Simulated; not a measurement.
# B on Rh(111), ontop start, 2x2 cell: photoemission fingerprints, part 4 of 4

Wanted: core-level shifts and unfolded surface bands for B on Rh(111), ontop start, 2x2 cell.

DFT, PBE, plane-wave PAW, scalar-relativistic; PAW set soft_1 (the session's first sound run).

So far, work function, upper face (eV): step 2 (the clean face) 5.14; step 3 (relaxing the atoms) 5.42; step 4 (layer-resolved bands, DOS and potential) 5.42.

## (5) With spin–orbit coupling

This step: DFT, PBE, plane-wave PAW, with spin-orbit coupling; PAW set soft_1.

Spin–orbit coupling splits and shifts levels of heavy atoms, so the bands are solved again with spinors.

Contents of input.yaml:

```yaml
crystal:
  lattice:
    - [5.4164379439, 0.0, 0.0]
    - [2.7082189719, 4.6907728574, 0.0]
    - [0.0, 0.0, 23.583754593]
  atoms:
    - { symbol: B, position: [0.3321996881, -0.1635214961, 0.6462372715] }
    - { symbol: Rh, position: [-0.0145517395, 0.0087582183, 0.5991850687] }
    - { symbol: Rh, position: [0.5061400645, 0.0086843583, 0.598939089] }
    - { symbol: Rh, position: [-0.0003124229, 0.5016409666, 0.5957207546] }
    - { symbol: Rh, position: [0.5056660636, 0.4891185549, 0.5990734354] }
    - { symbol: Rh, position: [0.8345989356, 0.3357992428, 0.5040402815] }
    - { symbol: Rh, position: [0.3297457736, 0.3357855594, 0.5039725694] }
    - { symbol: Rh, position: [0.8346415567, 0.8307641728, 0.5039266822] }
    - { symbol: Rh, position: [0.332771616, 0.8344646153, 0.5043836311] }
    - { symbol: Rh, position: [0.166666667, 0.166666667, 0.411777162] }
    - { symbol: Rh, position: [0.666666667, 0.166666667, 0.411777162] }
    - { symbol: Rh, position: [0.166666667, 0.666666667, 0.411777162] }
    - { symbol: Rh, position: [0.666666667, 0.666666667, 0.411777162] }
    - { symbol: Rh, position: [0.0, 0.0, 0.318015521] }
    - { symbol: Rh, position: [0.5, 0.0, 0.318015521] }
    - { symbol: Rh, position: [0.0, 0.5, 0.318015521] }
    - { symbol: Rh, position: [0.5, 0.5, 0.318015521] }
kpoints:
  mp_grid: { grid: [12, 12, 1] }
  band_path:
    path:
      - [0.6666666666667, 0.3333333333333, 0.0]
      - [0.0, 0.0, 0.0]
      - [0.5, 0.0, 0.0]
      - [0.6666666666667, 0.3333333333333, 0.0]
    npoints: 20
scf:
  occupations: { method: fermi_dirac, width: 0.05 }
  n_extra_bands: 32
hamiltonian:
  xc: pbe
  pseudopotentials: { kind: paw_fr, paw: { folder: soft_1 } }
output:
  forces: true
  write_potential: true
  volumetric_format: []
  fatbands: true
efield:
  axis: 3
  dipole_correction: true
magnetization:
  noncollinear: true
  spin_orbit: true
```

On the command line:

```bash
$ dft run input.yaml --threads 8 --pin off --max-ram 40960MiB --backend cuda --events-out ev --progress --plain --runs-dir out
```

Numbers of over 12 decimals in the logs are rounded to 6 here.

Log:

```text
[...]
non-collinear run that drives no moment, with spin-orbit: no starting moment large enough to seed its density (crystal.atoms[].spin), no starting occupations that ask for one, no magnetisation constraint and no magnetic field, so the semilocal B_xc is pinned to zero
[...]
Crystal: 17 atoms, lattice volume = 599.199 Å³
Basis set: ecut = 420 eV, 11629 PW (Γ), exchange–correlation on 80×80×320 points (8 copies of the dense FFT grid, shifted against one another)
Bands: 307, of which v1, the nominal top of the filled ones, is band 275 counted from 1 (274 counted from 0)
Symmetry: 1 space group operations + 1 with time reversal
[...]
k-points: 74 of 144 (time reversal used)
Projection manifold: j_resolved (fully-relativistic pseudo-atomic orbitals)
[...]
SCF iter   1: F=—  HF=-102633.968761 eV  |F-HF|=—  |Δ(HF+E_count)|=         —  Δρ=6.95e-2  dr2=4.47e1  dr2_m=0.00e0 (ungated)  ethr=3.10e-3  |M|=0.00e0 ∫|m|=0.00e0 μB  |m|>n=0.0e0 m-floor=0.0e0 τ_xc=0.0e0  β_m=1.00  p=-0.000 e·Å  D=-4.61e-6 V/Å  ΔV_dip=0.00 eV  dr2_dipole=8.47e0  V_vac-E_F(+/−)=5.83/5.83 eV  ⟨swp⟩=8.4  Hψ=120577  notcnv=0  defer=26
[...]
spin=Noncollinear: LDOS preconditioning applied to the charge; magnetization (m_x, m_y, m_z) channels mix plain (no charge-response kernel on spin).
SCF iter   2: F=—  HF=-102637.564358 eV  |F-HF|=—  |Δ(HF+E_count)|=    3.60e0  Δρ=8.21e-2  dr2=4.33e1  dr2_m=0.00e0 (ungated)  ethr=3.10e-3  |M|=0.00e0 ∫|m|=0.00e0 μB  |m|>n=0.0e0 m-floor=0.0e0 τ_xc=0.0e0  β_m=0.58  p=-0.060 e·Å  D=-1.82e-2 V/Å  ΔV_dip=0.43 eV  dr2_dipole=8.49e-1  V_vac-E_F(+/−)=5.64/5.22 eV  ⟨swp⟩=3.9  Hψ=63481  notcnv=0  defer=74
SCF iter   3: F=—  HF=-102625.759020 eV  |F-HF|=—  |Δ(HF+E_count)|=    1.18e1  Δρ=1.29e-2  dr2=1.29e0  dr2_m=0.00e0 (ungated)  ethr=3.10e-3  |M|=0.00e0 ∫|m|=0.00e0 μB  |m|>n=0.0e0 m-floor=0.0e0 τ_xc=0.0e0  β_m=0.76  p=-0.032 e·Å  D=-9.68e-3 V/Å  ΔV_dip=0.23 eV  dr2_dipole=6.15e-2  V_vac-E_F(+/−)=5.60/5.37 eV  ⟨swp⟩=2.2  Hψ=50424  notcnv=0  defer=148
[...]
SCF 1 converged in 12 iterations: F = -102625.548073 eV  dr2 = 1.48e-8
[...]
SCF converged after 12 iterations
[...]
```

The job ended after 32 s (1 × NVIDIA GB200 with 8 threads of Arm Neoverse V2, shared host; peak memory 12 GiB; 3.5 min of CPU time).

Numbers from this step:

```yaml
free_energy: -102625.5481 eV
energy_at_zero_smearing: -102625.4334 eV
smearing_term_ts: 0.2294 eV
fermi_energy: 5.064 eV
work_function_upper_face: 5.416 eV
```

Electronic bands along the path, in eV, zero at the Fermi level; # counts the bands kept:

```
point   #107   #108   #109   #110   #111   #112  #113  #114
    K  -0.17  -0.16  -0.10  -0.05  -0.02   0.03  0.09  0.09
    Γ   0.55   0.55   0.55   0.55   0.67   0.67  0.68  0.68
    M  -0.50  -0.50  -0.19  -0.19  -0.06  -0.06  0.02  0.02
    K  -0.17  -0.16  -0.10  -0.05  -0.02   0.03  0.09  0.09
```

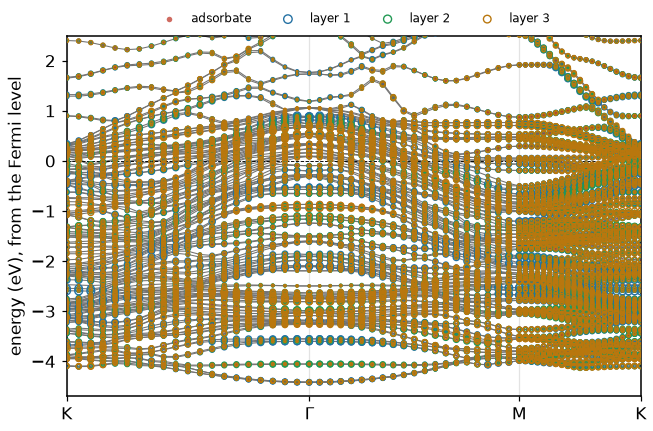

Electronic bands along the path; dots are coloured as in the legend, and their area grows with the weight.

Side by side:

```csv
quantity,this run,base run,difference
"work function, upper face (eV)",5.4162,5.417,-8.0e-4
"work function, lower face (eV)",5.1426,5.1434,-8.0e-4
```

Of the bands kept, 26 cross the Fermi level on this path (spinor bands, one electron each).

## (6) Spin texture

With spinors each state has a spin direction, which spin-resolved photoemission measures; a small grid round the zone centre shows its winding.

input.yaml: that of step 5 with these lines changed.

```diff
@@ -27,7 +27,12 @@
     path:
-      - [0.6666666666667, 0.3333333333333, 0.0]
-      - [0.0, 0.0, 0.0]
-      - [0.5, 0.0, 0.0]
-      - [0.6666666666667, 0.3333333333333, 0.0]
-    npoints: 20
+      - [-0.1293079, -0.1766379, 0.0]
+      - [-0.0969809, -0.1604744, 0.0]
+      - [-0.064654, -0.1443109, 0.0]
+      - [-0.032327, -0.1281474, 0.0]
+      - [0.0, -0.111984, 0.0]
+      - [0.032327, -0.0958205, 0.0]
+      # [... 73 more points ...]
+      - [0.0969809, 0.1604744, 0.0]
+      - [0.1293079, 0.1766379, 0.0]
+    npoints: 1
 scf:
```

Log:

```text
[...]
Crystal: 17 atoms, lattice volume = 599.199 Å³
Basis set: ecut = 420 eV, 11629 PW (Γ), exchange–correlation on 80×80×320 points (8 copies of the dense FFT grid, shifted against one another)
Bands: 307, of which v1, the nominal top of the filled ones, is band 275 counted from 1 (274 counted from 0)
Symmetry: 1 space group operations + 1 with time reversal
[...]
k-points: 74 of 144 (time reversal used)
Projection manifold: j_resolved (fully-relativistic pseudo-atomic orbitals)
[...]
SCF iter   1: F=—  HF=-102633.968761 eV  |F-HF|=—  |Δ(HF+E_count)|=         —  Δρ=6.95e-2  dr2=4.47e1  dr2_m=0.00e0 (ungated)  ethr=3.10e-3  |M|=0.00e0 ∫|m|=0.00e0 μB  |m|>n=0.0e0 m-floor=0.0e0 τ_xc=0.0e0  β_m=1.00  p=-0.000 e·Å  D=-4.61e-6 V/Å  ΔV_dip=0.00 eV  dr2_dipole=8.47e0  V_vac-E_F(+/−)=5.83/5.83 eV  ⟨swp⟩=8.4  Hψ=120577  notcnv=0  defer=26
[...]
SCF iter   3: F=—  HF=-102625.759020 eV  |F-HF|=—  |Δ(HF+E_count)|=    1.18e1  Δρ=1.29e-2  dr2=1.29e0  dr2_m=0.00e0 (ungated)  ethr=3.10e-3  |M|=0.00e0 ∫|m|=0.00e0 μB  |m|>n=0.0e0 m-floor=0.0e0 τ_xc=0.0e0  β_m=0.76  p=-0.032 e·Å  D=-9.68e-3 V/Å  ΔV_dip=0.23 eV  dr2_dipole=6.15e-2  V_vac-E_F(+/−)=5.60/5.37 eV  ⟨swp⟩=2.2  Hψ=50424  notcnv=0  defer=148
[...]
SCF 1 converged in 12 iterations: F = -102625.548073 eV  dr2 = 1.48e-8
[...]
SCF converged after 12 iterations
[...]
```

The job ended after 41 s (1 × NVIDIA GB200 with 8 threads; peak memory 15 GiB; 4.1 min of CPU time).

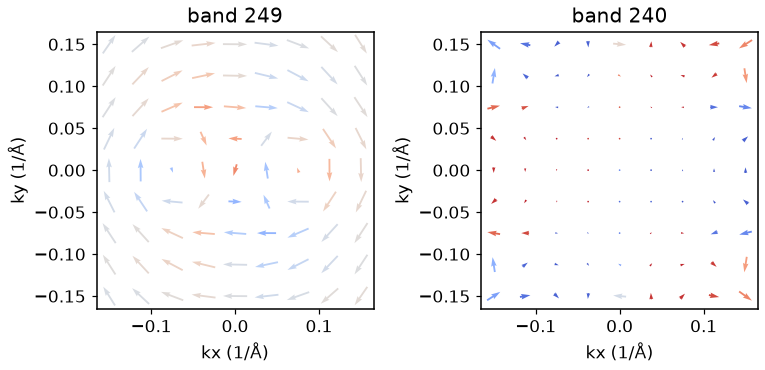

Spin of the bands with the largest spin expectation: arrows in the plane, colour for the normal part (red up, blue down).

Over the map, band 249 has a mean tangential spin of -0.73, a mean radial spin of -0.01 and a mean |σz| of 0.14, a Rashba-like winding. Bands are counted by energy, so a crossing mixes characters, and in degenerate pairs only the sum is defined.

## (7) Other settings

This step: DFT, PBE, plane-wave PAW, scalar-relativistic; changed: scf.occupations.method = "cold", scf.occupations.width = 0.005.

Some settings are changed to see whether the read-outs move.

input.yaml, the sections that differ from step 6:

```yaml
kpoints:
  mp_grid: { grid: [12, 12, 1] }
scf:
  occupations: { method: cold, width: 0.005 }
  n_extra_bands: 16
hamiltonian:
  xc: pbe
  pseudopotentials: { kind: paw, paw: { folder: soft_1 } }
output:
  forces: true
  write_potential: true
  volumetric_format: []
  dos:
    projected:
      site_lists:
        adsorbate: [0]
        layer_1: [1, 2, 3, 4]
        layer_2: [5, 6, 7, 8]
        layer_3: [9, 10, 11, 12]
        other_layers: [13, 14, 15, 16]
    de: 0.05
    e_range: [-30, 12]
    method: { smearing: { sigma: 0.15, scheme: gaussian } }
# crystal, efield: as in step 6
# magnetization: removed
```

Log:

```text
[...]
Crystal: 17 atoms, lattice volume = 599.199 Å³
Basis set: ecut = 420 eV, 11629 PW (Γ), exchange–correlation on 80×80×320 points (8 copies of the dense FFT grid, shifted against one another)
Bands: 154, of which v1, the nominal top of the filled ones, is band 138 counted from 1 (137 counted from 0)
Symmetry: 1 space group operations
[...]
k-points: 74 of 144 (time reversal used)
[...]
SCF iter   1: F=—  HF=-102604.822415 eV  |F-HF|=—  |Δ(HF+E_count)|=         —  Δρ=6.96e-2  dr2=4.50e1  ethr=3.10e-3  p=-0.000 e·Å  D=-4.61e-6 V/Å  ΔV_dip=0.00 eV  dr2_dipole=8.59e0  V_vac-E_F(+/−)=5.84/5.84 eV  ⟨swp⟩=7.6  Hψ=45239  notcnv=0  defer=63
[...]
SCF iter   6: F=—  HF=-102596.430973 eV  |F-HF|=—  |Δ(HF+E_count)|=   3.56e-3  S|Δr|=    0.00e0  Δρ=1.41e-3  dr2=3.81e-2  ethr=4.23e-5  p=-0.028 e·Å  D=-8.54e-3 V/Å  ΔV_dip=0.20 eV  dr2_dipole=1.21e-2  V_vac-E_F(+/−)=5.36/5.16 eV  ⟨swp⟩=2.9  Hψ=17431  notcnv=0  defer=491
[...]
SCF 1 converged in 14 iterations: F = -102596.426643 eV  dr2 = 5.76e-8
[...]
SCF converged after 14 iterations
[...]
```

Elapsed: 7 s, on 1 × NVIDIA GB200 with 8 threads; peak memory 1.5 GiB.

Numbers from this step:

- free energy: -102596.4266 eV
- energy at zero smearing: -102596.4266 eV
- Fermi energy: 5.061 eV
- DOS at the Fermi level: 28.42 states/eV/cell
- work function, upper face: 5.414 eV
- work function, lower face: 5.144 eV

This run's widths, added to any smearing of the DOS itself: Gaussian 0.6 eV, Lorentzian 0.1 eV plus 0.03 an eV of depth. Table of intensity by binding energy, zero at the Fermi level; values in % of the maximum within 13 eV:

```csv
binding energy (eV),21.2 eV,100 eV,1486.7 eV,8047.8 eV,9251.7 eV
-1,1.62,1.64,1.62,1.67,1.68
0,40.2,39.6,40.4,40.4,40.4
1,75.9,74.8,76.6,76.8,76.8
2,81.4,83.1,81.5,84.3,85.0
3,90.5,91.2,89.6,89.6,89.7
4,68.2,70.8,67.9,69.9,70.5
5,64.7,69.8,65.9,81.1,85.3
6,14.8,19.6,15.8,28.2,31.5
7,3.46,13.2,3.19,8.65,10.1
8,4.04,20.9,2.81,5.88,6.71
9,0.738,2.08,0.654,1.03,1.14
10,0.391,0.739,0.374,0.510,0.548
```

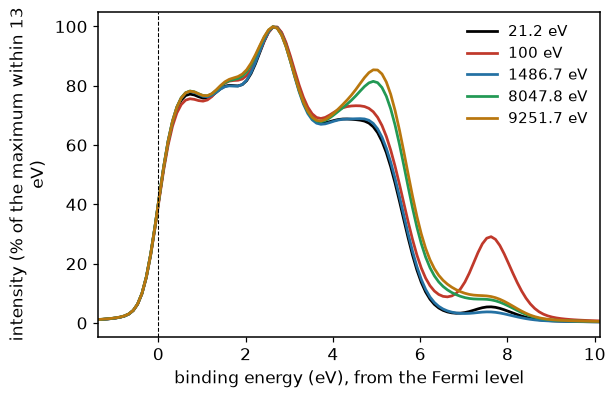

Intensity against binding energy.

Spectra as before, but with a recipe of its own (widths, and in some runs the light), which changes peak heights and what is resolved: Gaussian 0.6 eV, Lorentzian 0.1 eV plus 0.03 times the binding energy, linear light, analyser at 30°, emission 0° from the normal, Fermi edge at 20 K; some photon energies differ too.

Side by side:

```csv
quantity,this run,base run,difference
"work function, upper face (eV)",5.4142,5.417,-0.00280
"work function, lower face (eV)",5.1443,5.1434,9.0e-4
DOS at the Fermi level (states/eV/cell),28.423,28.124,0.299
```

The work function move by 0.00 eV at most against the base run, so this change doesn't matter for them.

## (8) Summary of results

```json
{
  "work function": "5.42 eV (other face 5.14 eV)",
  "change from the clean face": "+0.27 eV",
  "Rh 4d centre of the filled part above −10 eV, from the plotted curve, layer 3": "-3.00 eV",
  "Rh 4d centre of the filled part above −10 eV, from the plotted curve, layer 1": "-2.69 eV"
}
```

What this shows: The Fermi level of B on Rh(111), ontop start, 2x2 cell lies 5.42 eV (other face 5.14 eV) below the vacuum, a change of +0.27 eV from the clean face. Only the strongest levels a point were stored, too few to count surface states. The group slid 1.5 Å sideways from its starting site. After relaxation B1 stands 1.13 Å above the top layer, bonded to 3 Rh atoms at 1.97 Å. The bare lower face differs from the lower face of the clean 1×1 slab by 0.01 eV, a measure of the error from mesh and slab. A full set of core levels wasn't obtained in this session. At 21.2 eV the valence spectrum has its highest listed peaks within 9.75 eV at 0.7 eV (Rh 4d), 1.6 eV (Rh 4d), 2.6 eV (Rh 4d) and 4.1 eV (Rh 4d). At 1486.7 eV the valence spectrum has its highest listed peaks within 9.75 eV at 0.7 eV (Rh 4d), 1.6 eV (Rh 4d), 2.6 eV (Rh 4d) and 4.2 eV (Rh 4d). The shell named is the one with most of the intensity, cross sections included, not always the one with most states there. In the main run, from 1486.7 eV towards hard X-rays the Rh 5s share grows by 19 points, as its cross section falls more slowly with photon energy than those of the shells it gains on. With spin-orbit coupling on, the work function stays within 0.02 eV. The slab's own atoms span 6.6 Å, so bulk bands appear as a few quantum-well levels, and states of the two faces can mix.

[Logs are printed without paths, hosts, clocks, repeated set-up lines and the standing remarks that a program may print on its own settings, such as how far it seeks lower states.]

[Hosts, paths, dates, database ids (printed as entryN), source tags and the programs' standing remarks are cut or masked in the printed files.]

[Maps of the electrostatic potential energy from the program leave out the sawtooth potential of an applied field or a dipole correction, so their vacuum need not be flat; work functions include it.]
